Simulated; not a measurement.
## Geometry relaxation, with input and output: ZrTaBiSiO8 (part 1 of 4)

System: ZrTaBiSiO8 (24 atoms in the cell).
Method: DFT PBE, scalar-relativistic, plane waves, PAW, no spin polarisation.

The structure was built on a prototype by a generator; it need not be a known phase. The run did not end well. It belongs to a series of runs on one base structure; here: elements placed on the fluorite lattice at random.

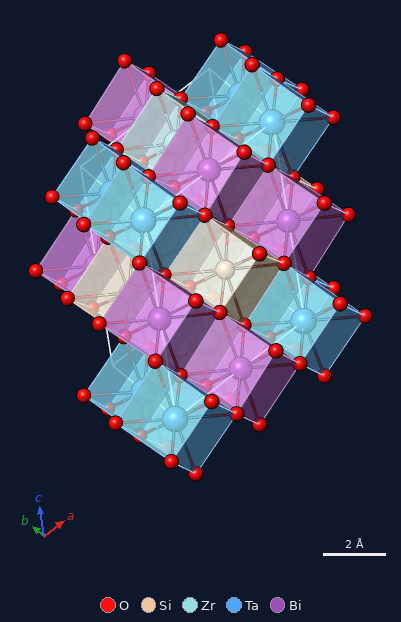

Fig. 1: The starting structure (polyhedral view of the cell of the calculation, set on other vectors, seen slightly off an axis; polyhedra are completed across the faces of the cell). An atom can appear more than once, as a periodic image.

**The input**
```yaml
crystal:
  lattice:
    - [-4.76083032, 4.76083032, 0.0]
    - [-4.76083032, 0.0, 4.76083032]
    - [0.0, 4.76083032, 4.76083032]
  atoms:
    - { symbol: O, position: [0.8777961705, 0.8660748625, 0.3815334751] }
    - { symbol: O, position: [0.3733103159, 0.8754821888, 0.3749300467] }
    - { symbol: O, position: [0.8723811688, 0.3712542197, 0.3826742699] }
    - { symbol: O, position: [0.8775991846, 0.8752271716, 0.8681343253] }
    - { symbol: O, position: [0.3743315101, 0.3779931549, 0.373003801] }
    - { symbol: O, position: [0.377406807, 0.8752678088, 0.8727292132] }
    - { symbol: O, position: [0.8761185163, 0.3732704378, 0.8773655421] }
    - { symbol: O, position: [0.3741972026, 0.37047937, 0.874719905] }
    - { symbol: O, position: [0.6283360491, 0.6145690698, 0.1304927805] }
    - { symbol: O, position: [0.1174863687, 0.6358679269, 0.1240649634] }
    - { symbol: O, position: [0.6260934397, 0.1264544211, 0.1228673057] }
    - { symbol: O, position: [0.6239399894, 0.6213015256, 0.6300274735] }
    - { symbol: O, position: [0.1241354538, 0.1242451007, 0.1278437999] }
    - { symbol: O, position: [0.125587002, 0.6248840666, 0.6284684604] }
    - { symbol: O, position: [0.6307241703, 0.1267043981, 0.6208433284] }
    - { symbol: O, position: [0.1222114185, 0.1268776946, 0.6271769932] }
    - { symbol: Si, position: [0.9985363396, 0.9968715594, 0.4989567236] }
    - { symbol: Si, position: [0.4991536824, 0.9987564876, 0.4972062064] }
    - { symbol: Zr, position: [0.5020331717, 0.9940719677, 0.0033446172] }
    - { symbol: Zr, position: [0.4990013483, 0.5006632891, 0.5032175259] }
    - { symbol: Ta, position: [0.0106205304, 0.9963334835, 0.9950095851] }
    - { symbol: Ta, position: [0.5064157761, 0.495021532, 0.9988504475] }
    - { symbol: Bi, position: [0.9988138259, 0.4949818797, 0.0031952709] }
    - { symbol: Bi, position: [0.0014994218, 0.4992697635, 0.5007710016] }
  symmetry: { detect: false }
basis:
  ecutwfc: 420
kpoints:
  mp_grid: { grid: [2, 2, 2], shift: [0.5, 0.5, 0.5] }
hamiltonian:
  xc: pbe
scf:
  occupations: { method: gaussian, width: 0.1 }
  lower_state_search: "off"
output:
  forces: true
  stress: true
  eigenvalues: true
relax:
  adjacent_minimum: "off"
  f_tol: 0.04
  max_steps: 50
  cell: { stress_tol: 0.3 }
```

Machine: 4 threads of Intel Xeon (Granite Rapids), 192 GiB of memory available, shared host.

Command:
```bash
dft run input.yaml --threads 4 --pin off --max-ram 9216MiB --backend cpu --events-out ev --progress --plain --runs-dir out
```

**The program's output**
```
Engine: dft, x86_64-unknown-linux-gnu
Pseudopotentials: kind: paw
Pseudopotential: O, paw, valence charge 6, recommended cutoff 420 eV (normal), O.paw
Pseudopotential: Si, paw, valence charge 4, recommended cutoff 420 eV (normal), Si.paw
Pseudopotential: Zr, paw, valence charge 12, recommended cutoff 420 eV (normal), Zr.paw
Pseudopotential: Ta, paw, valence charge 13, recommended cutoff 420 eV (normal), Ta.paw
Pseudopotential: Bi, paw, valence charge 15, recommended cutoff 420 eV (normal), Bi.paw
Functional definition: PBE
  parameter kappa = 0.804
  parameter beta = 0.06672455060314922
  exchange = pbe_x(kappa = kappa, mu = beta*pi^2/3)
  correlation = pbe_c(beta = beta)
Crystal: 24 atoms, lattice volume = 215.813 Å³
Basis set: ecut = 420 eV, 4279 PW (Γ), exchange–correlation on 96×96×96 points (8 copies of the dense FFT grid, shifted against one another)
Bands: 116, of which v1, the nominal top of the filled ones, is band 92 counted from 1 (91 counted from 0)
Symmetry: 1 space group operations
k-points: 4 of 8 (time reversal used)
Non-local potential: O, projectors of the file, l = 0: 2, l = 1: 2, l = 2: 1
Non-local potential: Si, projectors of the file, l = 0: 2, l = 1: 2, l = 2: 2
Non-local potential: Zr, projectors of the file, l = 0: 3, l = 1: 2, l = 2: 2, l = 3: 2
Non-local potential: Ta, projectors of the file, l = 0: 3, l = 1: 2, l = 2: 2, l = 3: 1
Non-local potential: Bi, projectors of the file, l = 0: 2, l = 1: 2, l = 2: 2, l = 3: 2
PAW form: soft (Blöchl's): semilocal exchange-correlation on the pseudo side does not see the compensation charge
PAW one-centre angular grid: O, 110 points (default); XC on 64 Gauss nodes
PAW one-centre angular grid: Si, 110 points (default); XC on 64 Gauss nodes
PAW one-centre angular grid: Zr, 590 points (default); XC on 64 Gauss nodes
PAW one-centre angular grid: Ta, 590 points (default); XC on 64 Gauss nodes
PAW one-centre angular grid: Bi, 590 points (default); XC on 64 Gauss nodes
Initial density: superposition of atomic densities (neutral atoms: chi_scale 0, normalization atom), corrected by the library's trained network
Initial wavefunctions: pseudopotential atomic-orbital guess
Functional: x = pbe(κ = 0.804, μ = 0.2195149727645171), c = pbe(β = 0.06672455060314922)
SCF iter   1: F=—  HF=-63372.592700 eV  |F-HF|=—  |Δ(HF+E_count)|=         —  Δρ=1.26e-2  dr2=3.47e-1  ethr=1.77e-3  ⟨swp⟩=6.8  Hψ=1883  notcnv=0  defer=26
preconditioner: auto → LDOS  [metal: Δε(μ)=0.031 eV  Ē_g=16.740 eV  σ=0.100 eV  W_gap=0.17  n_scr=64 (ndim 8)  ℏωp=32.4 eV  f_vac=0.013  D(μ)=6.70/eV (n_scr^D=58)  β→1.0]
SCF iter   2: F=—  HF=-63372.552645 eV  |F-HF|=—  |Δ(HF+E_count)|=   4.01e-2  Δρ=8.36e-3  dr2=9.69e-2  ethr=1.89e-4  ⟨swp⟩=2.0  Hψ=791  notcnv=0  defer=65
preconditioner: auto → Kerker (q_TF=auto, 2.657 Å⁻¹)  [metal: Δε(μ)=0.050 eV  Ē_g=16.825 eV  σ=0.100 eV  W_gap=0.28  n_scr=64 (ndim 8)  ℏωp=32.4 eV  f_vac=0.010  D(μ)=5.93/eV (n_scr^D=50)  β→0.5]
SCF iter   3: F=—  HF=-63372.527871 eV  |F-HF|=—  |Δ(HF+E_count)|=   2.48e-2  Δρ=1.99e-3  dr2=5.39e-3  ethr=5.27e-5  ⟨swp⟩=2.0  Hψ=651  notcnv=0  defer=65
SCF iter   4: F=—  HF=-63372.527696 eV  |F-HF|=—  |Δ(HF+E_count)|=   1.75e-4  Δρ=4.43e-4  dr2=5.80e-4  ethr=2.93e-6  ⟨swp⟩=3.0  Hψ=768  notcnv=0  defer=65
SCF iter   5: F=—  HF=-63372.527694 eV  |F-HF|=—  |Δ(HF+E_count)|=   1.62e-6  Δρ=1.40e-4  dr2=7.74e-5  ethr=3.15e-7  ⟨swp⟩=2.0  Hψ=582  notcnv=0  defer=65
SCF iter   6: F=—  HF=-63372.527580 eV  |F-HF|=—  |Δ(HF+E_count)|=   1.15e-4  Δρ=4.44e-5  dr2=7.99e-6  ethr=4.21e-8  ⟨swp⟩=2.0  Hψ=610  notcnv=0  defer=64
SCF iter   7: F=—  HF=-63372.527581 eV  |F-HF|=—  |Δ(HF+E_count)|=   1.08e-6  Δρ=1.58e-5  dr2=1.04e-6  ethr=4.34e-9  ⟨swp⟩=2.0  Hψ=600  notcnv=0  defer=64
SCF iter   8: F=—  HF=-63372.527581 eV  |F-HF|=—  |Δ(HF+E_count)|=   1.85e-7  Δρ=5.92e-6  dr2=1.09e-7  ethr=5.64e-10  ⟨swp⟩=2.0  Hψ=663  notcnv=0  defer=64
SCF iter   9: F=-63372.527581 eV  HF=-63372.527581 eV  |F-HF|=3.89e-9  |Δ(HF+E_count)|=   2.68e-8  Δρ=2.18e-6  dr2=1.84e-8  ethr=5.43e-11  ⟨swp⟩=12.0  Hψ=2107  notcnv=0
SCF 1 converged in 9 iterations: F = -63372.527581 eV  dr2 = 1.84e-8
  greatest PAW one-centre occupation: 0.999 electrons in one spin orbital (limit 2), on the Ta atom at site 20 (counted from 0), in its partial waves of l = 0
relax step   1: F+E_penalty+E_count = -63372.52758086 eV  Δ(F+E_penalty+E_count) = +0.000e0 eV  max|allowed force component| = 3.608e0 eV/Å  Δτ_max = 0.0000 Å  P = +68.259 GPa  Ω = 215.813 Å³  (9 SCF iters, dr2 threshold 1.00e-7 eV, accepted)
Crystal: 24 atoms, lattice volume = 246.431 Å³
Basis set: ecut = 420 eV, 4861 PW (Γ), exchange–correlation on 96×96×96 points (8 copies of the dense FFT grid, shifted against one another)
Initial density: handed on by an earlier stage of this run
Initial wavefunctions: those handed on with the density
iter 1 solved again at ethr=1.81e-3 eV; its pass at ethr=3.10e-3 eV (dr2=3.34e0 eV) is discarded
SCF iter   1: F=—  HF=-63384.054564 eV  |F-HF|=—  |Δ(HF+E_count)|=         —  Δρ=2.98e-2  dr2=3.37e0  ethr=1.81e-3  ⟨swp⟩=5.5  Hψ=2516  notcnv=0
preconditioner: auto → Resta (q_TF=auto, 2.599 Å⁻¹)  ε∞=4.7  [insulator: Δε(μ)=0.815 eV  Ē_g=15.689 eV  σ=0.100 eV  W_gap=1.00  n_scr=64 (ndim 8)  ℏωp=30.3 eV  f_vac=0.038  D(μ)=0.00/eV (n_scr^D=0)  ε∞_Penn≈4.7]
SCF iter   2: F=—  HF=-63383.250608 eV  |F-HF|=—  |Δ(HF+E_count)|=   8.04e-1  Δρ=1.27e-2  dr2=5.67e-1  ethr=1.81e-3  ⟨swp⟩=4.2  Hψ=795  notcnv=0  defer=37
SCF iter   3: F=—  HF=-63383.136790 eV  |F-HF|=—  |Δ(HF+E_count)|=   1.14e-1  Δρ=6.43e-3  dr2=1.14e-1  ethr=3.08e-4  ⟨swp⟩=2.0  Hψ=662  notcnv=0  defer=68
SCF iter   4: F=—  HF=-63383.123814 eV  |F-HF|=—  |Δ(HF+E_count)|=   1.30e-2  Δρ=2.47e-3  dr2=1.31e-2  ethr=6.17e-5  ⟨swp⟩=2.0  Hψ=621  notcnv=0  defer=68
SCF iter   5: F=—  HF=-63383.128447 eV  |F-HF|=—  |Δ(HF+E_count)|=   4.63e-3  Δρ=1.24e-3  dr2=3.49e-3  ethr=7.13e-6  ⟨swp⟩=2.0  Hψ=643  notcnv=0  defer=68
SCF iter   6: F=—  HF=-63383.129060 eV  |F-HF|=—  |Δ(HF+E_count)|=   6.13e-4  Δρ=4.65e-4  dr2=5.83e-4  ethr=1.90e-6  ⟨swp⟩=2.0  Hψ=643  notcnv=0  defer=68
SCF iter   7: F=—  HF=-63383.128936 eV  |F-HF|=—  |Δ(HF+E_count)|=   1.24e-4  Δρ=1.42e-4  dr2=5.75e-5  ethr=3.17e-7  ⟨swp⟩=2.0  Hψ=661  notcnv=0  defer=68
SCF iter   8: F=—  HF=-63383.129051 eV  |F-HF|=—  |Δ(HF+E_count)|=   1.15e-4  Δρ=6.88e-5  dr2=1.11e-5  ethr=3.13e-8  ⟨swp⟩=2.0  Hψ=661  notcnv=0  defer=68
SCF iter   9: F=-63383.129054 eV  HF=-63383.129054 eV  |F-HF|=4.90e-7  |Δ(HF+E_count)|=   3.35e-6  Δρ=3.08e-5  dr2=1.89e-6  ethr=1.30e-9  ⟨swp⟩=15.2  Hψ=2780  notcnv=0
SCF 2 converged in 9 iterations: F = -63383.129054 eV  dr2 = 1.89e-6
[... from here on the iterations of each SCF are left out, up to the last one ...]
relax step   2: F+E_penalty+E_count = -63383.12905386 eV  Δ(F+E_penalty+E_count) = -1.060e1 eV  max|allowed force component| = 2.490e0 eV/Å  Δτ_max = 0.1095 Å  P = +14.186 GPa  Ω = 246.431 Å³  energy of the carried Pulay correction = -1.574e-1 eV  (9 SCF iters, dr2 threshold 2.40e-6 eV, accepted)
[... from here on the SCF iterations and repeated set-up lines of each step are left out, up to the last step ...]
SCF 3 converged in 9 iterations: F = -63385.566057 eV  dr2 = 2.80e-7
relax step   3: F+E_penalty+E_count = -63385.56605657 eV  Δ(F+E_penalty+E_count) = -2.437e0 eV  max|allowed force component| = 1.194e0 eV/Å  Δτ_max = 0.1274 Å  P = -0.883 GPa  Ω = 259.548 Å³  energy of the carried Pulay correction = -2.187e-1 eV  (9 SCF iters, dr2 threshold 2.40e-6 eV, accepted)
SCF 4 converged in 8 iterations: F = -63386.050329 eV  dr2 = 7.59e-7
relax step   4: F+E_penalty+E_count = -63386.05032875 eV  Δ(F+E_penalty+E_count) = -4.843e-1 eV  max|allowed force component| = 6.496e-1 eV/Å  Δτ_max = 0.0924 Å  P = -2.609 GPa  Ω = 261.444 Å³  energy of the carried Pulay correction = -2.273e-1 eV  (8 SCF iters, dr2 threshold 2.40e-6 eV, accepted)
SCF 5 converged in 8 iterations: F = -63386.890864 eV  dr2 = 1.07e-6
relax step   5: F+E_penalty+E_count = -63386.89086386 eV  Δ(F+E_penalty+E_count) = -8.405e-1 eV  max|allowed force component| = 1.599e0 eV/Å  Δτ_max = 0.1592 Å  P = -1.104 GPa  Ω = 260.470 Å³  energy of the carried Pulay correction = -2.229e-1 eV  (8 SCF iters, dr2 threshold 2.40e-6 eV, accepted)
SCF 6 converged in 8 iterations: F = -63388.062329 eV  dr2 = 1.27e-6
relax step   6: F+E_penalty+E_count = -63388.06232907 eV  Δ(F+E_penalty+E_count) = -1.171e0 eV  max|allowed force component| = 1.937e0 eV/Å  Δτ_max = 0.1944 Å  P = +2.710 GPa  Ω = 258.464 Å³  energy of the carried Pulay correction = -2.138e-1 eV  (8 SCF iters, dr2 threshold 2.40e-6 eV, accepted)
SCF 7 converged in 8 iterations: F = -63389.467353 eV  dr2 = 2.24e-6
relax step   7: F+E_penalty+E_count = -63389.46735287 eV  Δ(F+E_penalty+E_count) = -1.405e0 eV  max|allowed force component| = 1.012e0 eV/Å  Δτ_max = 0.2000 Å  P = +3.291 GPa  Ω = 260.068 Å³  energy of the carried Pulay correction = -2.211e-1 eV  (8 SCF iters, dr2 threshold 2.40e-6 eV, accepted)
SCF 8 converged in 9 iterations: F = -63390.362934 eV  dr2 = 1.64e-7
relax step   8: F+E_penalty+E_count = -63390.36293425 eV  Δ(F+E_penalty+E_count) = -8.956e-1 eV  max|allowed force component| = 2.269e0 eV/Å  Δτ_max = 0.1902 Å  P = +0.867 GPa  Ω = 265.470 Å³  energy of the carried Pulay correction = -2.453e-1 eV  (9 SCF iters, dr2 threshold 2.40e-6 eV, accepted)
SCF 9 converged in 9 iterations: F = -63391.568388 eV  dr2 = 1.63e-7
relax step   9: F+E_penalty+E_count = -63391.56838810 eV  Δ(F+E_penalty+E_count) = -1.205e0 eV  max|allowed force component| = 1.184e0 eV/Å  Δτ_max = 0.2000 Å  P = +0.543 GPa  Ω = 269.300 Å³  energy of the carried Pulay correction = -2.621e-1 eV  (9 SCF iters, dr2 threshold 2.40e-6 eV, accepted)
SCF 10 converged in 8 iterations: F = -63392.480971 eV  dr2 = 1.75e-6
relax step  10: F+E_penalty+E_count = -63392.48097065 eV  Δ(F+E_penalty+E_count) = -9.126e-1 eV  max|allowed force component| = 6.641e-1 eV/Å  Δτ_max = 0.2000 Å  P = -0.319 GPa  Ω = 273.348 Å³  energy of the carried Pulay correction = -2.797e-1 eV  (8 SCF iters, dr2 threshold 2.40e-6 eV, accepted)
SCF 11 converged in 8 iterations: F = -63392.948657 eV  dr2 = 1.86e-6
relax step  11: F+E_penalty+E_count = -63392.94865653 eV  Δ(F+E_penalty+E_count) = -4.677e-1 eV  max|allowed force component| = 9.563e-1 eV/Å  Δτ_max = 0.2000 Å  P = -0.715 GPa  Ω = 277.378 Å³  energy of the carried Pulay correction = -2.968e-1 eV  (8 SCF iters, dr2 threshold 2.40e-6 eV, accepted)
SCF 12 converged in 8 iterations: F = -63393.043895 eV  dr2 = 1.57e-6
relax step  12: F+E_penalty+E_count = -63393.04389473 eV  Δ(F+E_penalty+E_count) = -9.524e-2 eV  max|allowed force component| = 9.378e-1 eV/Å  Δτ_max = 0.1829 Å  P = +0.471 GPa  Ω = 279.166 Å³  energy of the carried Pulay correction = -3.044e-1 eV  (8 SCF iters, dr2 threshold 2.40e-6 eV, accepted)
SCF 13 converged in 8 iterations: F = -63393.558155 eV  dr2 = 5.28e-7
relax step  13: F+E_penalty+E_count = -63393.55815544 eV  Δ(F+E_penalty+E_count) = -5.143e-1 eV  max|allowed force component| = 7.323e-1 eV/Å  Δτ_max = 0.2000 Å  P = -0.032 GPa  Ω = 280.630 Å³  energy of the carried Pulay correction = -3.105e-1 eV  (8 SCF iters, dr2 threshold 2.40e-6 eV, accepted)
SCF 14 converged in 8 iterations: F = -63393.834335 eV  dr2 = 5.24e-7
relax step  14: F+E_penalty+E_count = -63393.83433461 eV  Δ(F+E_penalty+E_count) = -2.762e-1 eV  max|allowed force component| = 2.997e-1 eV/Å  Δτ_max = 0.2000 Å  P = +0.219 GPa  Ω = 281.733 Å³  energy of the carried Pulay correction = -3.151e-1 eV  (8 SCF iters, dr2 threshold 2.40e-6 eV, accepted)
SCF 15 converged in 8 iterations: F = -63393.844940 eV  dr2 = 6.39e-7
relax step  15: F+E_penalty+E_count = -63393.84493989 eV  Δ(F+E_penalty+E_count) = -1.061e-2 eV  max|allowed force component| = 1.294e0 eV/Å  Δτ_max = 0.1954 Å  P = -0.393 GPa  Ω = 282.259 Å³  energy of the carried Pulay correction = -3.173e-1 eV  (8 SCF iters, dr2 threshold 2.40e-6 eV, accepted)
SCF 16 converged in 8 iterations: F = -63393.908582 eV  dr2 = 2.33e-6
relax step  16: F+E_penalty+E_count = -63393.90858164 eV  Δ(F+E_penalty+E_count) = -6.364e-2 eV  max|allowed force component| = 5.507e-1 eV/Å  Δτ_max = 0.2000 Å  P = -1.746 GPa  Ω = 283.770 Å³  energy of the carried Pulay correction = -3.235e-1 eV  (8 SCF iters, dr2 threshold 2.40e-6 eV, accepted)
SCF 17 converged in 8 iterations: F = -63394.002402 eV  dr2 = 5.38e-7
relax step  17: F+E_penalty+E_count = -63394.00240202 eV  Δ(F+E_penalty+E_count) = -9.382e-2 eV  max|allowed force component| = 2.854e-1 eV/Å  Δτ_max = 0.1064 Å  P = +1.647 GPa  Ω = 280.683 Å³  energy of the carried Pulay correction = -3.107e-1 eV  (8 SCF iters, dr2 threshold 2.40e-6 eV, accepted)
SCF 18 converged in 7 iterations: F = -63394.029437 eV  dr2 = 4.58e-7
relax step  18: F+E_penalty+E_count = -63394.02943707 eV  Δ(F+E_penalty+E_count) = -2.704e-2 eV  max|allowed force component| = 2.742e-1 eV/Å  Δτ_max = 0.0475 Å  P = -0.417 GPa  Ω = 283.046 Å³  energy of the carried Pulay correction = -3.205e-1 eV  (7 SCF iters, dr2 threshold 2.40e-6 eV, accepted)
SCF 19 converged in 7 iterations: F = -63394.025230 eV  dr2 = 4.17e-7
relax step  19: F+E_penalty+E_count = -63394.02522963 eV  Δ(F+E_penalty+E_count) = +4.207e-3 eV  max|allowed force component| = 2.591e-1 eV/Å  Δτ_max = 0.0470 Å  P = -0.187 GPa  Ω = 283.141 Å³  energy of the carried Pulay correction = -3.209e-1 eV  (7 SCF iters, dr2 threshold 2.40e-6 eV, rejected (line search))
SCF 20 converged in 9 iterations: F = -63394.042086 eV  dr2 = 7.28e-9
relax step  20: F+E_penalty+E_count = -63394.04208559 eV  Δ(F+E_penalty+E_count) = -1.265e-2 eV  max|allowed force component| = 8.720e-2 eV/Å  Δτ_max = 0.0230 Å  P = -0.006 GPa  Ω = 282.643 Å³  energy of the carried Pulay correction = -3.189e-1 eV  (9 SCF iters, accepted)
SCF 21 converged in 7 iterations: F = -63394.045420 eV  dr2 = 3.50e-7
```

Time and hardware: the PBE cell relaxation behind this (24 atoms in its input) lasted 2.6 min of wall time on 4 threads of Intel Xeon 6975P-C (Granite Rapids). The machine was shared with other jobs. The program was a development build.
